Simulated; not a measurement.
**ZnB3: a trial structure relaxed**

Where does this trial cell of ZnB3 go when cell and atoms are let free, and does the end survive a random kick?

Computed with an electronic-structure code (DFT PBE, scalar-relativistic, plane waves, PAW, unless a step's input says otherwise).

## (1) The structure to begin with

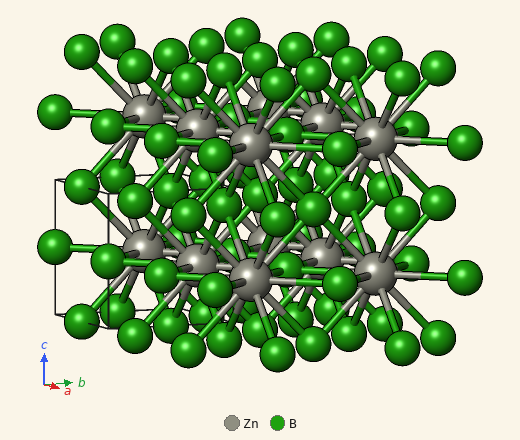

Start, viewed slightly off an axis; zinc grey, boron green. 3×2×2 cells are drawn. Atoms on the faces are drawn again on the opposite ones.

Structure file:

```cif
data_structure
_symmetry_space_group_name_H-M 'Pm-3m'
_symmetry_Int_Tables_number 221
_cell_length_a 3.3024
_cell_length_b 3.3024
_cell_length_c 3.3024
_cell_angle_alpha 90.000
_cell_angle_beta 90.000
_cell_angle_gamma 90.000
_cell_volume 36.01
loop_
_atom_site_label
_atom_site_type_symbol
_atom_site_symmetry_multiplicity
_atom_site_Wyckoff_symbol
_atom_site_fract_x
_atom_site_fract_y
_atom_site_fract_z
_atom_site_occupancy
Zn1 Zn 1 b 0.50000 0.50000 0.50000 1
B1 B 3 d 0.50000 0.00000 0.00000 1
```

A structure generator made this guess: ordered superstructure of fcc (Pm-3m, No. 221). Its size is a rough estimate.

## (2) The guess as it stands, on a coarse mesh

File input.yaml:

```yaml
crystal:
  lattice:
    - [3.30236416, 0.0, 0.0]
    - [0.0, 3.30236416, 0.0]
    - [0.0, 0.0, 3.30236416]
  atoms:
    - { symbol: Zn, position: [0.5, 0.5, 0.5] }
    - { symbol: B, position: [0.5, 0.0, 0.0] }
    - { symbol: B, position: [0.0, 0.5, 0.0] }
    - { symbol: B, position: [0.0, 0.0, 0.5] }
basis:
  ecutwfc: 420
kpoints:
  mp_grid: { grid: [6, 6, 6] }
hamiltonian:
  xc: pbe
scf:
  occupations: { method: gaussian, width: 0.1 }
  lower_state_search: "off"
output:
  forces: true
  stress: true
  eigenvalues: true
```

Started as:

```bash
$ dft run input.yaml --threads 1 --pin off --max-ram 2048MiB --backend cpu --events-out ev --progress --plain --runs-dir out
```

Standard output, cut to the lines that bear on the results:

```text
Warning: RAYON_NUM_THREADS=1 ignored (pool sized by the plan → 1); use --threads N
[...]
Pseudopotentials: kind: paw
Pseudopotential: Zn, paw, valence charge 12, recommended cutoff 420 eV (normal), Zn.paw
Pseudopotential: B, paw, valence charge 3, recommended cutoff 420 eV (normal), B.paw
Functional definition: PBE
[...]
Crystal: 4 atoms, lattice volume = 36.014 Å³
Basis set: ecut = 420 eV, 739 PW (Γ), exchange–correlation on 48×48×48 points (8 copies of the dense FFT grid, shifted against one another)
Bands: 15, of which v1, the nominal top of the filled ones, is band 11 counted from 1 (10 counted from 0)
Symmetry: 48 space group operations
Space group: Pm-3m (ITA 221), of the structure as read, at distance tolerance 3.3e-5 Å
[...]
Free energy (F): -3780.509408 eV
[...]
E sigma→0 (E₀):  -3780.504006 eV
Entropy (-TS):   -0.010805 eV (-2.701 meV/atom)
Fermi energy:    11.435094 eV
[...]
--- Forces (eV/Å), atoms counted from 1 ---
  atom   1  Zn     0.00000000    -0.00000000     0.00000000
  atom   2  B     -0.00000000    -0.00000000     0.00000000
  atom   3  B      0.00000000     0.00000000    -0.00000000
  atom   4  B      0.00000000     0.00000000    -0.00000000
[...]
--- Stress (GPa, compression-positive) ---
      -11.578103       0.000000       0.000000
        0.000000     -11.578103       0.000000
        0.000000       0.000000     -11.578103
  P = ⅓ Tr σ = -11.5781 GPa (-115.781 kbar)
--- Band table (eV; the first three rows and the last of 20) ---
  k-point 0: bands = ["-3.1851", "3.0132", "3.0132", "3.6653", "3.6653", "3.6653", "7.0725", "7.0725", "7.0725", "10.9337", "10.9337", "13.6533", "15.3589", "15.3589", "15.3589"]
[...]
```

Wall time 0.7 s (1 thread of Arm Neoverse V2, shared host); peak memory 0.27 GiB.

The probe gives pressure -11.6 GPa, largest force 0.00 eV/Å, gap on this mesh none (metal). A cheap, loose relaxation comes first.

## (3) Rough relaxation on the coarse mesh

input.yaml: that of step 2 with these lines changed.

```diff
@@ -23 +23,6 @@
   eigenvalues: true
+relax:
+  adjacent_minimum: "off"
+  f_tol: 0.04
+  max_steps: 70
+  cell: { stress_tol: 0.4 }
```

Started as:

```bash
$ dft run input.yaml --threads 1 --pin off --max-ram 2048MiB --backend cpu --events-out ev --progress --plain --runs-dir out
```

Standard output:

```text
Warning: RAYON_NUM_THREADS=1 ignored (pool sized by the plan → 1); use --threads N
Engine: dft, aarch64-unknown-linux-gnu
[... 4 set-up lines as earlier in the session ...]
  parameter kappa = 0.804
  parameter beta = 0.06672455060314922
  exchange = pbe_x(kappa = kappa, mu = beta*pi^2/3)
  correlation = pbe_c(beta = beta)
Crystal: 4 atoms, lattice volume = 36.014 Å³
Basis set: ecut = 420 eV, 739 PW (Γ), exchange–correlation on 48×48×48 points (8 copies of the dense FFT grid, shifted against one another)
Bands: 15, of which v1, the nominal top of the filled ones, is band 11 counted from 1 (10 counted from 0)
[... 2 set-up lines as earlier in the session ...]
k-points: 20 of 216
Non-local potential: Zn, projectors of the file, l = 0: 2, l = 1: 2, l = 2: 3, l = 3: 1
Non-local potential: B, projectors of the file, l = 0: 2, l = 1: 2, l = 2: 1
PAW form: soft (Blöchl's): semilocal exchange-correlation on the pseudo side does not see the compensation charge
PAW one-centre angular grid: Zn, 590 points (default); XC on 64 Gauss nodes
PAW one-centre angular grid: B, 110 points (default); XC on 64 Gauss nodes
Initial density: superposition of atomic densities (neutral atoms: chi_scale 0, normalization atom), corrected by the library's trained network
Initial wavefunctions: pseudopotential atomic-orbital guess
Functional: x = pbe(κ = 0.804, μ = 0.2195149727645171), c = pbe(β = 0.06672455060314922)
SCF iter   1: F=—  HF=-3780.509129 eV  |F-HF|=—  |Δ(HF+E_count)|=         —  Δρ=3.31e-3  dr2=2.25e-3  ethr=1.77e-3  ⟨swp⟩=5.3  Hψ=1522  notcnv=0
preconditioner: auto → none  [metal: Δε(μ)=0.022 eV  Ē_g=10.197 eV  σ=0.100 eV  W_gap=0.13  n_scr=6 (ndim 8)  ℏωp=28.4 eV  f_vac=0.000  D(μ)=2.19/eV (n_scr^D=26)  sad-step TF]
SCF iter   2: F=—  HF=-3780.509402 eV  |F-HF|=—  |Δ(HF+E_count)|=   2.73e-4  Δρ=1.46e-3  dr2=5.23e-4  ethr=1.07e-5  ⟨swp⟩=2.2  Hψ=612  notcnv=0
SCF iter   3: F=—  HF=-3780.509411 eV  |F-HF|=—  |Δ(HF+E_count)|=   9.73e-6  Δρ=6.43e-4  dr2=9.80e-5  ethr=2.49e-6  ⟨swp⟩=2.9  Hψ=538  notcnv=0
SCF iter   4: F=—  HF=-3780.509407 eV  |F-HF|=—  |Δ(HF+E_count)|=   4.25e-6  Δρ=8.30e-5  dr2=1.79e-6  ethr=4.67e-7  ⟨swp⟩=2.4  Hψ=511  notcnv=0
SCF iter   5: F=—  HF=-3780.509408 eV  |F-HF|=—  |Δ(HF+E_count)|=   1.14e-6  Δρ=3.82e-5  dr2=2.57e-7  ethr=8.53e-9  ⟨swp⟩=2.1  Hψ=481  notcnv=0
SCF iter   6: F=-3780.509408 eV  HF=-3780.509408 eV  |F-HF|=6.62e-9  |Δ(HF+E_count)|=   1.76e-7  Δρ=6.24e-6  dr2=1.69e-8  ethr=4.76e-10  ⟨swp⟩=5.2  Hψ=1080  notcnv=0
SCF 1 converged in 6 iterations: F = -3780.509408 eV  dr2 = 1.69e-8
relax step   1: F+E_penalty+E_count = -3780.50940847 eV  Δ(F+E_penalty+E_count) = +0.000e0 eV  max|allowed force component| = 3.450e-29 eV/Å  Δτ_max = 0.0000 Å  P = -11.578 GPa  Ω = 36.014 Å³  (6 SCF iters, dr2 threshold 1.00e-7 eV, accepted)
Crystal: 4 atoms, lattice volume = 34.242 Å³
Basis set: ecut = 420 eV, 691 PW (Γ), exchange–correlation on 48×48×48 points (8 copies of the dense FFT grid, shifted against one another)
Initial density: handed on by an earlier stage of this run
Initial wavefunctions: those handed on with the density
iter 1 solved again at ethr=9.40e-5 eV; its pass at ethr=3.10e-3 eV (dr2=1.97e-2 eV) is discarded
SCF iter   1: F=—  HF=-3780.613061 eV  |F-HF|=—  |Δ(HF+E_count)|=         —  Δρ=6.60e-3  dr2=1.99e-2  ethr=9.40e-5  ⟨swp⟩=1.1  Hψ=1949  notcnv=0
preconditioner: auto → none  [insulator: Δε(μ)=0.116 eV  Ē_g=10.442 eV  σ=0.100 eV  W_gap=0.55  n_scr=6 (ndim 8)  ℏωp=29.1 eV  f_vac=0.000  D(μ)=1.38/eV (n_scr^D=6)  ε∞_Penn≈8.8]
SCF iter   2: F=—  HF=-3780.607151 eV  |F-HF|=—  |Δ(HF+E_count)|=   5.91e-3  Δρ=1.18e-3  dr2=2.93e-4  ethr=9.40e-5  ⟨swp⟩=2.2  Hψ=504  notcnv=0
SCF iter   3: F=—  HF=-3780.606800 eV  |F-HF|=—  |Δ(HF+E_count)|=   3.51e-4  Δρ=7.37e-4  dr2=1.36e-4  ethr=1.39e-6  ⟨swp⟩=2.1  Hψ=612  notcnv=0
SCF iter   4: F=—  HF=-3780.606776 eV  |F-HF|=—  |Δ(HF+E_count)|=   2.44e-5  Δρ=1.26e-4  dr2=2.99e-6  ethr=6.45e-7  ⟨swp⟩=2.9  Hψ=551  notcnv=0
SCF iter   5: F=—  HF=-3780.606776 eV  |F-HF|=—  |Δ(HF+E_count)|=   3.56e-7  Δρ=3.24e-5  dr2=1.83e-7  ethr=1.43e-8  ⟨swp⟩=2.2  Hψ=469  notcnv=0
SCF iter   6: F=-3780.606776 eV  HF=-3780.606776 eV  |F-HF|=8.13e-10  |Δ(HF+E_count)|=   1.49e-7  Δρ=2.34e-6  dr2=1.43e-9  ethr=8.71e-10  ⟨swp⟩=5.0  Hψ=1104  notcnv=0
SCF 2 converged in 6 iterations: F = -3780.606776 eV  dr2 = 1.43e-9
relax step   2: F+E_penalty+E_count = -3780.60677568 eV  Δ(F+E_penalty+E_count) = -9.737e-2 eV  max|allowed force component| = 2.917e-30 eV/Å  Δτ_max = 0.0000 Å  P = -4.911 GPa  Ω = 34.242 Å³  energy of the carried Pulay correction = +2.994e-3 eV  (6 SCF iters, dr2 threshold 4.00e-7 eV, accepted)
Crystal: 4 atoms, lattice volume = 33.044 Å³
Basis set: ecut = 420 eV, 619 PW (Γ), exchange–correlation on 48×48×48 points (8 copies of the dense FFT grid, shifted against one another)
iter 1 solved again at ethr=5.60e-5 eV; its pass at ethr=3.10e-3 eV (dr2=1.18e-2 eV) is discarded
SCF iter   1: F=—  HF=-3780.629122 eV  |F-HF|=—  |Δ(HF+E_count)|=         —  Δρ=5.43e-3  dr2=1.19e-2  ethr=5.60e-5  ⟨swp⟩=1.1  Hψ=1879  notcnv=0
preconditioner: auto → none  [metal: Δε(μ)=0.077 eV  Ē_g=10.744 eV  σ=0.100 eV  W_gap=0.39  n_scr=6 (ndim 8)  ℏωp=29.6 eV  f_vac=0.000  D(μ)=1.17/eV (n_scr^D=6)]
SCF iter   2: F=—  HF=-3780.625626 eV  |F-HF|=—  |Δ(HF+E_count)|=   3.50e-3  Δρ=9.23e-4  dr2=2.05e-4  ethr=5.60e-5  ⟨swp⟩=2.1  Hψ=481  notcnv=0
SCF iter   3: F=—  HF=-3780.625389 eV  |F-HF|=—  |Δ(HF+E_count)|=   2.37e-4  Δρ=6.46e-4  dr2=9.62e-5  ethr=9.74e-7  ⟨swp⟩=2.1  Hψ=515  notcnv=0
SCF iter   4: F=—  HF=-3780.625381 eV  |F-HF|=—  |Δ(HF+E_count)|=   8.62e-6  Δρ=9.99e-5  dr2=1.86e-6  ethr=4.58e-7  ⟨swp⟩=2.7  Hψ=527  notcnv=0
iter 5 did not close the SCF: its close was put off for the readings that it lacked (scf_convergence_deferred on its scf_iter line)
SCF iter   5: F=-3780.625381 eV  HF=-3780.625380 eV  |F-HF|=5.60e-8  |Δ(HF+E_count)|=   2.68e-7  Δρ=2.32e-5  dr2=9.16e-8  ethr=8.83e-9  ⟨swp⟩=2.3  Hψ=480  notcnv=0
SCF iter   6: F=-3780.625381 eV  HF=-3780.625381 eV  |F-HF|=2.09e-10  |Δ(HF+E_count)|=   7.03e-8  Δρ=1.44e-6  dr2=4.76e-10  ethr=4.36e-10  ⟨swp⟩=2.1  Hψ=1089  notcnv=0
SCF 3 converged in 6 iterations: F = -3780.625381 eV  dr2 = 4.76e-10
relax step   3: F+E_penalty+E_count = -3780.62538057 eV  Δ(F+E_penalty+E_count) = -1.860e-2 eV  max|allowed force component| = 3.484e-29 eV/Å  Δτ_max = 0.0000 Å  P = +0.547 GPa  Ω = 33.044 Å³  energy of the carried Pulay correction = +5.104e-3 eV  (6 SCF iters, dr2 threshold 4.00e-7 eV, accepted)
Crystal: 4 atoms, lattice volume = 33.161 Å³
iter 1 solved again at ethr=6.35e-7 eV; its pass at ethr=3.10e-3 eV (dr2=1.33e-4 eV) is discarded
SCF iter   1: F=—  HF=-3780.625385 eV  |F-HF|=—  |Δ(HF+E_count)|=         —  Δρ=5.68e-4  dr2=1.31e-4  ethr=6.35e-7  ⟨swp⟩=1.6  Hψ=1628  notcnv=0
preconditioner: auto → none  [metal: Δε(μ)=0.045 eV  Ē_g=10.812 eV  σ=0.100 eV  W_gap=0.24  n_scr=6 (ndim 8)  ℏωp=29.5 eV  f_vac=0.000  D(μ)=1.49/eV (n_scr^D=18)]
SCF iter   2: F=—  HF=-3780.625370 eV  |F-HF|=—  |Δ(HF+E_count)|=   1.50e-5  Δρ=8.58e-5  dr2=1.61e-6  ethr=6.22e-7  ⟨swp⟩=2.1  Hψ=457  notcnv=0
SCF iter   3: F=—  HF=-3780.625368 eV  |F-HF|=—  |Δ(HF+E_count)|=   2.30e-6  Δρ=7.07e-5  dr2=1.07e-6  ethr=7.67e-9  ⟨swp⟩=2.0  Hψ=505  notcnv=0
iter 4 did not close the SCF: its close was put off for the readings that it lacked (scf_convergence_deferred on its scf_iter line)
SCF iter   4: F=-3780.625367 eV  HF=-3780.625367 eV  |F-HF|=1.31e-8  |Δ(HF+E_count)|=   3.43e-7  Δρ=1.08e-5  dr2=2.16e-8  ethr=5.10e-9  ⟨swp⟩=2.7  Hψ=513  notcnv=0
iter 5 did not close the SCF: its close was put off for the readings that it lacked (scf_convergence_deferred on its scf_iter line)
SCF iter   5: F=-3780.625367 eV  HF=-3780.625367 eV  |F-HF|=6.47e-10  |Δ(HF+E_count)|=   5.39e-9  Δρ=2.60e-6  dr2=1.21e-9  ethr=1.03e-10  ⟨swp⟩=2.1  Hψ=464  notcnv=0
SCF iter   6: F=-3780.625367 eV  HF=-3780.625367 eV  |F-HF|=1.36e-12  |Δ(HF+E_count)|=  8.02e-10  Δρ=2.23e-7  dr2=8.46e-12  ethr=5.75e-12  ⟨swp⟩=1.1  Hψ=893  notcnv=0
SCF 4 converged in 6 iterations: F = -3780.625367 eV  dr2 = 8.46e-12
relax step   4: F+E_penalty+E_count = -3780.62536716 eV  Δ(F+E_penalty+E_count) = +1.341e-5 eV  max|allowed force component| = 9.828e-30 eV/Å  Δτ_max = 0.0000 Å  P = -0.008 GPa  Ω = 33.161 Å³  energy of the carried Pulay correction = +4.896e-3 eV  (6 SCF iters, dr2 threshold 4.00e-7 eV, accepted)
Initial wavefunctions: pseudopotential atomic-orbital guess (no wavefunctions were taken with the density)
iter 1 solved again at ethr=1.04e-7 eV; its pass at ethr=3.10e-3 eV (dr2=2.19e-5 eV) is discarded
SCF iter   1: F=—  HF=-3780.621518 eV  |F-HF|=—  |Δ(HF+E_count)|=         —  Δρ=2.07e-4  dr2=2.65e-6  ethr=1.04e-7  ⟨swp⟩=3.0  Hψ=2306  notcnv=0
preconditioner: auto → none  [metal: Δε(μ)=0.049 eV  Ē_g=10.803 eV  σ=0.100 eV  W_gap=0.26  n_scr=6 (ndim 8)  ℏωp=29.5 eV  f_vac=0.000  D(μ)=1.47/eV (n_scr^D=18)]
SCF iter   2: F=—  HF=-3780.621545 eV  |F-HF|=—  |Δ(HF+E_count)|=   2.70e-5  Δρ=1.75e-4  dr2=3.65e-6  ethr=1.26e-8  ⟨swp⟩=2.0  Hψ=499  notcnv=0
SCF iter   3: F=—  HF=-3780.621545 eV  |F-HF|=—  |Δ(HF+E_count)|=   5.63e-7  Δρ=4.49e-5  dr2=4.04e-7  ethr=1.26e-8  ⟨swp⟩=2.1  Hψ=483  notcnv=0
SCF iter   4: F=—  HF=-3780.621546 eV  |F-HF|=—  |Δ(HF+E_count)|=   7.62e-7  Δρ=5.14e-6  dr2=2.74e-9  ethr=1.92e-9  ⟨swp⟩=2.0  Hψ=493  notcnv=0
iter 5 did not close the SCF: its close was put off for the readings that it lacked (scf_convergence_deferred on its scf_iter line)
SCF iter   5: F=-3780.621546 eV  HF=-3780.621546 eV  |F-HF|=1.30e-10  |Δ(HF+E_count)|=   2.92e-9  Δρ=1.24e-6  dr2=1.60e-10  ethr=1.30e-11  ⟨swp⟩=2.0  Hψ=413  notcnv=0
SCF iter   6: F=-3780.621546 eV  HF=-3780.621546 eV  |F-HF|=4.55e-13  |Δ(HF+E_count)|=  1.46e-10  Δρ=5.88e-8  dr2=8.10e-13  ethr=1.00e-12  ⟨swp⟩=1.2  Hψ=905  notcnv=0
SCF 5 converged in 6 iterations: F = -3780.621546 eV  dr2 = 8.10e-13
relax step   5: F+E_penalty+E_count = -3780.62154626 eV  Δ(F+E_penalty+E_count) = +3.821e-3 eV  max|allowed force component| = 5.673e-29 eV/Å  Δτ_max = 0.0000 Å  P = -0.099 GPa  Ω = 33.161 Å³  stress off target by 9.91e-2 GPa  SCF on the basis re-selected at this cell (its energy is not comparable with the rows above)  (6 SCF iters)
basis re-selected at this cell: Δ(F+E_penalty+E_count) = +3.821e-3 eV, ΔP = -0.091 GPa vs the last step (what re-selecting the basis moved, of the pressure what is left beyond the Pulay correction that the steps carried, after the strain that the cell walked since its last selection, with what the two solves' SCF thresholds leave and, on support functions, any second-order correction that the steps lacked; it is no measure of the basis error at this ecutwfc). This SCF's stress stands 9.91e-2 GPa from its target on what of the cell is left free (relax.cell.stress_tol is 4.00e-1 GPa) and its largest allowed force component is 5.67e-29 eV/Å (relax.f_tol is 4.00e-2 eV/Å): within both
SCF converged after 6 iterations
Free energy (F): -3780.621546 eV
Harris-Foulkes:  -3780.621546 eV  (|F-HF|=4.55e-13)
Internal energy: -3780.614193 eV  (E = F + TS)
E sigma→0 (E₀):  -3780.617870 eV
Entropy (-TS):   -0.007353 eV (-1.838 meV/atom)
Fermi energy:    12.719697 eV
--- Per-component energies (eV) ---
  E_band       = 115.496220
  E_kinetic    = 265.170215
  E_local      = -1688.839979  (includes V_loc(G=0)·N_el)
  E_nonlocal   = 646.765478
  E_hartree    = 727.057509
  E_xc         = -232.290887
  E_vxc        = -165.041502  (∫ρ·V_xc dr)
  E_paw        = -2058.706758  (= ΣΔE_a)
  E_vpaw       = -396.672658  (= ΣTr[D̂ρ^β])
  E_aug_tail   = -0.000373  (compensation charges beyond the density's cutoff)
  E_ewald      = -1439.769398
  E_smearing   = -0.007353  (= −TS)
  E_closure    = -0.000000  (closes the sum)
  Σ components = -3780.621546   (vs F -3780.621546, Δ=0.00e0)
--- Forces (eV/Å), atoms counted from 1 ---
  atom   1  Zn    -0.00000000     0.00000000     0.00000000
  atom   2  B      0.00000000     0.00000000     0.00000000
  atom   3  B      0.00000000     0.00000000     0.00000000
  atom   4  B     -0.00000000    -0.00000000    -0.00000000
  max |Σ_I F_I| component: 7.60e-29 eV/Å
--- Stress (GPa, compression-positive) ---
       -0.099071      -0.000000       0.000000
       -0.000000      -0.099071      -0.000000
        0.000000      -0.000000      -0.099071
  P = ⅓ Tr σ = -0.0991 GPa (-0.991 kbar)
--- Band table (eV; the first three rows and the last of 20) ---
  k-point 0: bands = ["-2.7377", "3.8891", "3.8891", "4.6531", "4.6531", "4.6531", "7.9567", "7.9567", "7.9567", "12.5745", "12.5745", "15.1116", "16.8444", "16.8444", "16.8444"]
  k-point 1: bands = ["-2.3838", "3.7311", "3.9090", "4.4912", "4.4912", "4.6587", "6.3585", "8.4817", "8.4817", "12.7170", "13.5533", "16.2276", "16.2276", "16.3026", "16.6846"]
  k-point 2: bands = ["-1.3372", "2.4272", "3.9493", "4.2319", "4.2319", "4.6701", "5.0833", "9.8403", "9.8403", "13.1494", "14.1800", "14.1800", "14.3262", "15.1890", "18.0597"]
  k-point 19: bands = ["3.3405", "3.3405", "3.3405", "4.8583", "4.8583", "5.4084", "5.9098", "5.9098", "5.9098", "8.9674", "8.9674", "8.9674", "11.3730", "21.9079", "21.9079"]
--- Relaxed structure (4 steps of the walk, 4 accepted, 1 SCFs on fresh bases) ---
  F+E_penalty+E_count = -3780.62154626 eV   max|allowed force component| = 5.673e-29 eV/Å   (the final SCF, on the basis selected at the relaxed cell)
  cell:  # Å, volume = 33.1606 Å³
    - [3.2127288150760855, -5.095689644524561e-34, -6.419766481290786e-34]
    - [-4.453712996395483e-34, 3.2127288150760855, 3.209883240645393e-34]
    - [-8.9876730738071e-34, 3.209883240645393e-34, 3.2127288150760855]
  atoms:
    - { symbol: Zn, position: [0.49999999999999994, 0.49999999999999994, 0.49999999999999994] }
    - { symbol: B, position: [0.49999999999999994, 9.871829720665309e-37, 4.556229101789029e-37] }
    - { symbol: B, position: [-7.897463776413052e-36, 0.49999999999999994, -1.5187430339186645e-37] }
    - { symbol: B, position: [-1.0327452630698471e-35, -8.353086686670738e-37, 0.49999999999999994] }
```

It took 3.6 s on 1 thread of Arm Neoverse V2, shared host; peak memory 0.28 GiB.

Relaxation path:

| step | E - E(step 1) (eV/cell) | largest force component (eV/Å) | pressure (GPa) | volume (Å³) |
| --- | --- | --- | --- | --- |
| 1 | 0.0000 | 0.0000 | -11.58 | 36.01 |
| 2 | -0.0974 | 0.0000 | -4.91 | 34.24 |
| 3 | -0.1160 | 0.0000 | 0.55 | 33.04 |
| 4 | -0.1160 | 0.0000 | -0.01 | 33.16 |
| 5 | -0.1121 | 0.0000 | -0.10 | 33.16 |

Step 1 is the start. Step 5 repeats the geometry before it on a plane-wave basis chosen anew for that cell, so its energy need not be comparable with the rows above.

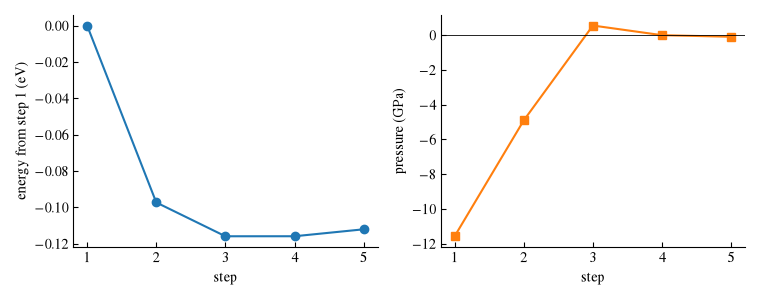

Energy and pressure along the relaxation.

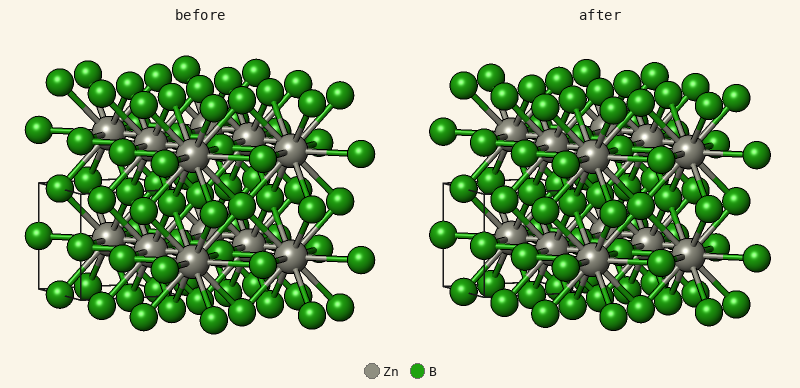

Before and after, at one scale.

|  | before | after | change |
| --- | --- | --- | --- |
| a (Å) | 3.302 | 3.213 | -2.7 % |
| b (Å) | 3.302 | 3.213 | -2.7 % |
| c (Å) | 3.302 | 3.213 | -2.7 % |
| volume (Å³/atom) | 9.00 | 8.29 | -7.9 % |
| shortest distance (Å) | 2.335 | 2.272 | -2.7 % |
| space group (0.01 Å) | Pm-3m | Pm-3m | same |

The run keeps the 48 symmetry operations of the start, so it could not have lowered the symmetry.

[end of part 1 of 4]
